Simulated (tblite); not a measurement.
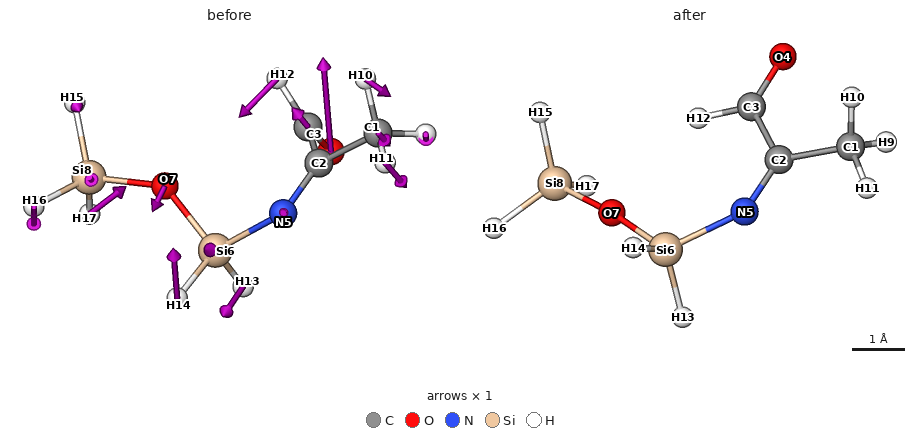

The structure of C3H9NO2Si2 before (left) and after (right) a relaxation, at one scale. The purple arrows give the displacements, at their true length.

The picture is a ball-and-stick view, seen from a free direction.

All numbers below come from GFN2-xTB geometry optimisation, gas phase in tblite. 

Question: What changed between the two?

Answer: The energy falls by 0.382 eV in 279 geometry steps. The largest move after the best rigid fit is that of O4, 2.08 Å. Largest moves by element: O 2.08 Å, H 1.33 Å, C 0.59 Å, Si 0.51 Å, N 0.18 Å. Among the contacts that change: O7–Si8 1.649 → 1.618 Å, N5–Si6 1.738 → 1.711 Å, C1–C2 1.520 → 1.493 Å, C2–N5 1.283 → 1.257 Å. Among the angles between lasting bonds that change: Si6–O7–Si8 136.9° → 174.4°, C2–N5–Si6 121.4° → 140.6°, N5–Si6–O7 106.4° → 118.2°. Among other motions, groups turn about C2–C3 by about 95°, N5–Si6 by about 55°.

Timing: the GFN2-xTB geometry optimisation behind this (17 atoms in its input) took 1.9 s of wall time on one thread of Arm Neoverse V2, with a peak memory of 0.18 GiB. The host was shared with other jobs.
